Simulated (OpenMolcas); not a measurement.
# A workflow on doublet LiF+

Wanted: a single-point energy (ROHF/STO-3G), then the energy (CASSCF(7,8)/STO-3G), then a single-point energy (CASPT2(7,8)/STO-3G), then a single-point energy, then the energy (SC-NEVPT2(7,8)/STO-3G), then the energy, then the energy (MC-PDFT[tPBE](7,8)/STO-3G) of doublet LiF+. 

The results are computed with OpenMolcas 26.06.

1 further run of the same task is left out (set aside as unsound or not needed).

## 1. Starting point

LiF+: 2 atoms, total charge +1, spin state doublet. SMILES of the parent species: `[Li][F]`. The shape comes from GFN2-xTB, which is rough for such elements, and wasn't checked as a minimum. That shape belongs to the parent species and isn't relaxed for this state.

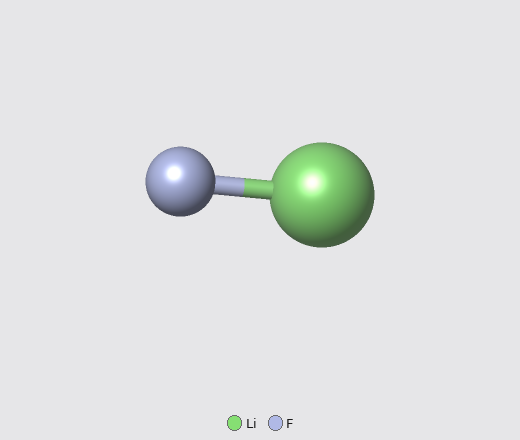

The structure, seen from a chosen angle (lithium green, fluorine light blue).

## 2. The energy at ROHF/STO-3G (run 1)

struct.xyz reads:

```xyz
2

Li    -0.647950     0.212950    -0.336390
F      0.647950    -0.212950     0.336390
```

step1.input reads:

```
* FLi Hartree-Fock

&GATEWAY
  BASLIB=$CurrDir
  COORD=struct.xyz
  BASIS=STO-3G
  GROUP=NoSym

&SEWARD

&SCF
  UHF
  CHARGE=1
  SPIN=2
  PRORBITALS=1 1

&RASSCF
  FILEORB=$Project.UnaOrb
  SPIN=2
  NACTEL=1 0 0
  INACTIVE=5
  RAS2=1
  OUTORBITALS=Canonical
  ORBLISTING=Nothing
```

The basis set STO-3G is read from a file made from the Basis Set Exchange's data (not shown).

The run is started by

```console
$ export MOLCAS_MEM=1860
$ pymolcas step1.input > step1.log
```

The log of the run:

```text
--- Start Module: gateway ---
[...]
--- Stop Module: gateway /rc=_RC_ALL_IS_WELL_ ---
[...]
      Basis functions           10
[...]
--- Start Module: scf ---
[...]
       Convergence after  18 Iterations
[...]
::    Total SCF energy                               -105.1575790876
[...]
      Total spin, S                                     0.5004708412
[...]
--- Stop Module: scf /rc=_RC_ALL_IS_WELL_ ---
--- Start Module: rasscf ---
[...]
      Number of active orbitals                  1
[...]
      Spin quantum number                      0.5
[...]
      Active orbitals                            1
[...]
      Number of CSFs                             1
[...]
      Number of root(s) required                 1
[...]
      Convergence after  4 iterations
[...]
      printout of CI-coefficients larger than  0.05 for root  1
      energy=    -105.157167
      conf/sym  1     Coeff  Weight
             1  u   1.00000 1.00000
      Natural orbitals and occupation numbers for root  1
      sym 1:   1.000000
      ************************************************************************************************************************
      *                                                    Final results                                                     *
[...]
::    RASSCF root number  1 Total energy:   -105.15716693
[...]
      Total electronic charge=   11.000000
      Total            charge=    1.000000
[...]
      Dipole Moment (debye):
      Origin of the operator (angstrom)=    0.2984   -0.0981    0.1549
                   X= -3.9812E+00               Y=  1.3084E+00               Z= -2.0669E+00           Total=  4.6727E+00
      Center of Charge (angstrom)
[...]
--- Stop Module: rasscf /rc=_RC_ALL_IS_WELL_ ---
[...]
```

It took 2.3 s on 1 thread of Arm Neoverse V1, shared host; peak memory 0.37 GiB.

## 3. The energy at CASSCF(7,8)/STO-3G (run 2)

struct.xyz is that of step 2.

step2.input reads:

```
* FLi CASSCF
&GATEWAY
BasLib = $CurrDir
Coord = struct.xyz
Basis = STO-3G
Group = NoSym
&SEWARD
&RASSCF
FileOrb = $CurrDir/step1.RasOrb
Spin = 2
Nactel = 7 0 0
Inactive = 2
Ras2 = 8
OrbListing = Nothing
OrbAppear = Compact
```

The basis set STO-3G is read from a file made from the Basis Set Exchange's data (not shown).

The run is started by

```console
$ export MOLCAS_MEM=1860
$ pymolcas step2.input > step2.log
```

The log of the run:

```text
--- Start Module: gateway ---
[...]
--- Stop Module: gateway /rc=_RC_ALL_IS_WELL_ ---
--- Start Module: seward ---
[...]
      Basis functions           10
--- Stop Module: seward /rc=_RC_ALL_IS_WELL_ ---
--- Start Module: rasscf ---
[...]
      Number of active orbitals                  8
[...]
      Spin quantum number                      0.5
[...]
      Active orbitals                            8
[...]
      Number of CSFs                          2352
[...]
      Number of root(s) required                 1
[...]
      Convergence after  5 iterations
[...]
      printout of CI-coefficients larger than  0.05 for root  1
      energy=    -105.163001
      conf/sym  11111111     Coeff  Weight
             2  22u20000   0.99813 0.99625
      Natural orbitals and occupation numbers for root  1
      sym 1:   1.999555   1.997119   0.999739   1.997474   0.000005   0.000854   0.002277   0.002978
      ************************************************************************************************************************
      *                                                    Final results                                                     *
[...]
::    RASSCF root number  1 Total energy:   -105.16300077
[...]
      Total electronic charge=   11.000000
      Total            charge=    1.000000
[...]
      Dipole Moment (debye):
      Origin of the operator (angstrom)=    0.2984   -0.0981    0.1549
                   X= -3.8908E+00               Y=  1.2787E+00               Z= -2.0199E+00           Total=  4.5665E+00
      Center of Charge (angstrom)
[...]
--- Stop Module: rasscf /rc=_RC_ALL_IS_WELL_ ---
[...]
```

Run time: 1.9 s. Hardware: 1 thread of Arm Neoverse V1, shared host; peak memory 0.37 GiB.

## 4. The energy at CASPT2(7,8)/STO-3G (run 3)

struct.xyz is that of step 3.

step3.inp reads:

```
* FLi CASPT2
>>> EXPORT MOLCAS_PRINT=2

&GATEWAY
 BasLib
 $CurrDir
 Coord
 struct.xyz
 Basis
 STO-3G
 Group
 NoSym

&SEWARD

&RASSCF
 FileOrb
 $CurrDir/step2.RasOrb
 Spin
 2
 Nactel
 7 0 0
 Inactive
 2
 Ras2
 8
 OrbListing
 Nothing
 OrbAppear
 Compact

&CASPT2
 IPEA
 0.25
 Imaginary
 0.1
 Frozen
 1
```

The basis set STO-3G is read from a file made from the Basis Set Exchange's data (not shown).

The run is started by

```console
$ export MOLCAS_MEM=1860
$ pymolcas step3.inp > step3.log
```

The log of the run:

```text
--- Start Module: gateway ---
[...]
--- Stop Module: gateway /rc=_RC_ALL_IS_WELL_ ---
[...]
      Basis functions           10
[...]
--- Start Module: rasscf ---
[...]
      Number of active orbitals                  8
[...]
      Spin quantum number                      0.5
[...]
      Active orbitals                            8
[...]
      Number of CSFs                          2352
[...]
      Number of root(s) required                 1
[...]
      Convergence after  5 iterations
[...]
      printout of CI-coefficients larger than  0.05 for root  1
      energy=    -105.163001
      conf/sym  11111111     Coeff  Weight
             1  222u0000  -0.99813 0.99625
      Natural orbitals and occupation numbers for root  1
      sym 1:   1.999555   1.997119   1.997474   0.999739   0.000005   0.002277   0.000854   0.002978
      ************************************************************************************************************************
      *                                                    Final results                                                     *
[...]
::    RASSCF root number  1 Total energy:   -105.16300077
[...]
      Total electronic charge=   11.000000
      Total            charge=    1.000000
[...]
      Dipole Moment (debye):
      Origin of the operator (angstrom)=    0.2984   -0.0981    0.1549
                   X= -3.8907E+00               Y=  1.2787E+00               Z= -2.0199E+00           Total=  4.5665E+00
      Center of Charge (angstrom)
[...]
--- Stop Module: rasscf /rc=_RC_ALL_IS_WELL_ ---
--- Start Module: caspt2 ---
[...]
      E2 (Variational):          -0.0002084549
      Total energy:            -105.1632092261
[...]
      Reference weight:           0.99996
[...]
::    CASPT2 Root  1     Total energy:   -105.16320923
[...]
--- Stop Module: caspt2 /rc=_RC_ALL_IS_WELL_ ---
[...]
```

It took 2.4 s on 1 thread of Arm Neoverse V1, shared host; peak memory 0.37 GiB.

## 5. The energy at CASPT2[IPEA 0](7,8)/STO-3G (run 4)

struct.xyz is that of step 4.

step4.inp reads:

```
&GATEWAY
BasLib
$CurrDir
Coord
struct.xyz
Basis
STO-3G
Group
NoSym
&SEWARD
&RASSCF
FileOrb
$CurrDir/step2.RasOrb
Spin
2
Nactel
7 0 0
Inactive
2
Ras2
8
OrbListing
Nothing
OrbAppear
Compact
&CASPT2
IPEA
0
Imaginary
0.1
Frozen
1
```

The basis set STO-3G is read from a file made from the Basis Set Exchange's data (not shown).

The run is started by

```console
$ export MOLCAS_MEM=1860
$ pymolcas step4.inp > step4.log
```

The log of the run:

```text
--- Start Module: gateway ---
[...]
--- Stop Module: gateway /rc=_RC_ALL_IS_WELL_ ---
[...]
      Basis functions           10
[...]
--- Start Module: rasscf ---
[...]
      Number of active orbitals                  8
[...]
      Spin quantum number                      0.5
[...]
      Active orbitals                            8
[...]
      Number of CSFs                          2352
[...]
      Number of root(s) required                 1
[...]
      Convergence after  5 iterations
[...]
      printout of CI-coefficients larger than  0.05 for root  1
      energy=    -105.163001
      conf/sym  11111111     Coeff  Weight
             1  222u0000  -0.99813 0.99625
      Natural orbitals and occupation numbers for root  1
      sym 1:   1.999555   1.997119   1.997474   0.999739   0.000005   0.002277   0.000854   0.002978
      ************************************************************************************************************************
      *                                                    Final results                                                     *
[...]
::    RASSCF root number  1 Total energy:   -105.16300077
[...]
      Total electronic charge=   11.000000
      Total            charge=    1.000000
[...]
      Dipole Moment (debye):
      Origin of the operator (angstrom)=    0.2984   -0.0981    0.1549
                   X= -3.8907E+00               Y=  1.2787E+00               Z= -2.0199E+00           Total=  4.5665E+00
      Center of Charge (angstrom)
[...]
--- Stop Module: rasscf /rc=_RC_ALL_IS_WELL_ ---
--- Start Module: caspt2 ---
[...]
      E2 (Variational):          -0.0002089059
      Total energy:            -105.1632096771
[...]
      Reference weight:           0.99996
[...]
::    CASPT2 Root  1     Total energy:   -105.16320968
[...]
--- Stop Module: caspt2 /rc=_RC_ALL_IS_WELL_ ---
[...]
```

Run time: 2.3 s. Hardware: 1 thread of Arm Neoverse V1, shared host; peak memory 0.37 GiB.

## 6. A single-point energy at SC-NEVPT2(7,8)/STO-3G (run 5)

struct.xyz is that of step 5.

step5.input reads:

```
&GATEWAY
  BasLib=$CurrDir
  Coord=struct.xyz
  Basis=STO-3G
  Group=NoSym

&SEWARD

&RASSCF
  FileOrb=$CurrDir/step2.RasOrb
  Spin=2
  Nactel=7 0 0
  Inactive=2
  Ras2=8
  OrbListing=Nothing
  OrbAppear=Compact

&CASPT2
  SC-NEVPT2
  Frozen=1
```

The basis set STO-3G is read from a file made from the Basis Set Exchange's data (not shown).

The run is started by

```console
$ export MOLCAS_MEM=1860
$ pymolcas step5.input > step5.log
```

The log of the run:

```text
--- Start Module: gateway ---
[...]
--- Stop Module: gateway /rc=_RC_ALL_IS_WELL_ ---
[...]
      Basis functions           10
[...]
--- Start Module: rasscf ---
[...]
      Number of active orbitals                  8
[...]
      Spin quantum number                      0.5
[...]
      Active orbitals                            8
[...]
      Number of CSFs                          2352
[...]
      Number of root(s) required                 1
[...]
      Convergence after  5 iterations
[...]
      printout of CI-coefficients larger than  0.05 for root  1
      energy=    -105.163001
      conf/sym  11111111     Coeff  Weight
             1  222u0000  -0.99813 0.99625
      Natural orbitals and occupation numbers for root  1
      sym 1:   1.999555   1.997119   1.997474   0.999739   0.000005   0.002277   0.000854   0.002978
      ************************************************************************************************************************
      *                                                    Final results                                                     *
[...]
::    RASSCF root number  1 Total energy:   -105.16300077
[...]
      Total electronic charge=   11.000000
      Total            charge=    1.000000
[...]
      Dipole Moment (debye):
      Origin of the operator (angstrom)=    0.2984   -0.0981    0.1549
                   X= -3.8907E+00               Y=  1.2787E+00               Z= -2.0199E+00           Total=  4.5665E+00
      Center of Charge (angstrom)
[...]
--- Stop Module: rasscf /rc=_RC_ALL_IS_WELL_ ---
--- Start Module: caspt2 ---
[...]
      E2 (Variational):          -0.0001985710
[...]
      E2 (Variational):          -0.0001980486
      Total energy:            -105.1631988199
[...]
      Reference weight:           0.99996
[...]
::    SC-NEVPT2 Root  1     Total energy:   -105.16319882
[...]
--- Stop Module: caspt2 /rc=_RC_ALL_IS_WELL_ ---
[...]
```

It took 3.3 s on 1 thread of Arm Neoverse V1, shared host; peak memory 0.37 GiB.

## 7. A single-point energy at PC-NEVPT2(7,8)/STO-3G (run 6)

struct.xyz is that of step 6.

step6.inp reads:

```
* FLi NEVPT2
>>> EXPORT MOLCAS_PRINT=2

&GATEWAY
  BasLib=$CurrDir
  Coord=struct.xyz
  Basis=STO-3G
  Group=NoSym

&SEWARD

&RASSCF
  FileOrb=$CurrDir/step2.RasOrb
  Spin=2
  Nactel=7 0 0
  Inactive=2
  Ras2=8
  OrbListing=Nothing
  OrbAppear=Compact

&CASPT2
  PC-NEVPT2
  Frozen=1
```

The basis set STO-3G is read from a file made from the Basis Set Exchange's data (not shown).

The run is started by

```console
$ export MOLCAS_MEM=1860
$ pymolcas step6.inp > step6.log
```

The log of the run:

```text
--- Start Module: gateway ---
[...]
--- Stop Module: gateway /rc=_RC_ALL_IS_WELL_ ---
[...]
      Basis functions           10
[...]
--- Start Module: rasscf ---
[...]
      Number of active orbitals                  8
[...]
      Spin quantum number                      0.5
[...]
      Active orbitals                            8
[...]
      Number of CSFs                          2352
[...]
      Number of root(s) required                 1
[...]
      Convergence after  5 iterations
[...]
      printout of CI-coefficients larger than  0.05 for root  1
      energy=    -105.163001
      conf/sym  11111111     Coeff  Weight
             1  222u0000  -0.99813 0.99625
      Natural orbitals and occupation numbers for root  1
      sym 1:   1.999555   1.997119   1.997474   0.999739   0.000005   0.002277   0.000854   0.002978
      ************************************************************************************************************************
      *                                                    Final results                                                     *
[...]
::    RASSCF root number  1 Total energy:   -105.16300077
[...]
      Total electronic charge=   11.000000
      Total            charge=    1.000000
[...]
      Dipole Moment (debye):
      Origin of the operator (angstrom)=    0.2984   -0.0981    0.1549
                   X= -3.8907E+00               Y=  1.2787E+00               Z= -2.0199E+00           Total=  4.5665E+00
      Center of Charge (angstrom)
[...]
--- Stop Module: rasscf /rc=_RC_ALL_IS_WELL_ ---
--- Start Module: caspt2 ---
[...]
      E2 (Variational):          -0.0001985710
[...]
      E2 (Variational):          -0.0001980486
      Total energy:            -105.1631988199
[...]
      Reference weight:           0.99996
[...]
::    PC-NEVPT2 Root  1     Total energy:   -105.16319934
[...]
--- Stop Module: caspt2 /rc=_RC_ALL_IS_WELL_ ---
[...]
```

Wall time 3.3 s (1 thread of Arm Neoverse V1, shared host); peak memory 0.37 GiB.

## 8. The energy at MC-PDFT[tPBE](7,8)/STO-3G (run 7)

struct.xyz is that of step 7.

step7.inp reads:

```
* FLi MC-PDFT

&GATEWAY
  BasLib = $CurrDir
  Coord = struct.xyz
  Basis = STO-3G
  Group = NoSym

&SEWARD

&RASSCF
  FileOrb = $CurrDir/step2.RasOrb
  Spin = 2
  Nactel = 7 0 0
  Inactive = 2
  Ras2 = 8
  OrbListing = Nothing
  OrbAppear = Compact

&MCPDFT
  KSDFT = T:PBE
```

The basis set STO-3G is read from a file made from the Basis Set Exchange's data (not shown).

The run is started by

```console
$ export MOLCAS_MEM=1860
$ pymolcas step7.inp > step7.log
```

The log of the run:

```text
--- Start Module: gateway ---
[...]
--- Stop Module: gateway /rc=_RC_ALL_IS_WELL_ ---
[...]
      Basis functions           10
[...]
--- Start Module: rasscf ---
[...]
      Number of active orbitals                  8
[...]
      Spin quantum number                      0.5
[...]
      Active orbitals                            8
[...]
      Number of CSFs                          2352
[...]
      Number of root(s) required                 1
[...]
      Convergence after  5 iterations
[...]
      printout of CI-coefficients larger than  0.05 for root  1
      energy=    -105.163001
      conf/sym  11111111     Coeff  Weight
             1  222u0000  -0.99813 0.99625
      Natural orbitals and occupation numbers for root  1
      sym 1:   1.999555   1.997119   1.997474   0.999739   0.000005   0.002277   0.000854   0.002978
      ************************************************************************************************************************
      *                                                    Final results                                                     *
[...]
::    RASSCF root number  1 Total energy:   -105.16300077
[...]
      Total electronic charge=   11.000000
      Total            charge=    1.000000
[...]
      Dipole Moment (debye):
      Origin of the operator (angstrom)=    0.2984   -0.0981    0.1549
                   X= -3.8907E+00               Y=  1.2787E+00               Z= -2.0199E+00           Total=  4.5665E+00
      Center of Charge (angstrom)
[...]
--- Stop Module: rasscf /rc=_RC_ALL_IS_WELL_ ---
--- Start Module: mcpdft ---
[...]
::    MCPDFT root number  1 Total energy:   -105.36445777
--- Stop Module: mcpdft /rc=_RC_ALL_IS_WELL_ ---
[...]
```

Wall time 2.2 s (1 thread of Arm Neoverse V1, shared host); peak memory 0.37 GiB.

## 9. Results

| quantity | value |
| --- | --- |
| run 1, ROHF/STO-3G: total energy | -105.15717 Eh |
| run 2, CASSCF(7,8)/STO-3G: total energy | -105.16300 Eh |
| run 3, CASPT2(7,8)/STO-3G: total energy | -105.16321 Eh |
| run 4, CASPT2[IPEA 0](7,8)/STO-3G: total energy | -105.16321 Eh |
| run 5, SC-NEVPT2(7,8)/STO-3G: total energy | -105.16320 Eh |
| run 6, PC-NEVPT2(7,8)/STO-3G: total energy | -105.16320 Eh |
| run 7, MC-PDFT[tPBE](7,8)/STO-3G: total energy | -105.36446 Eh |
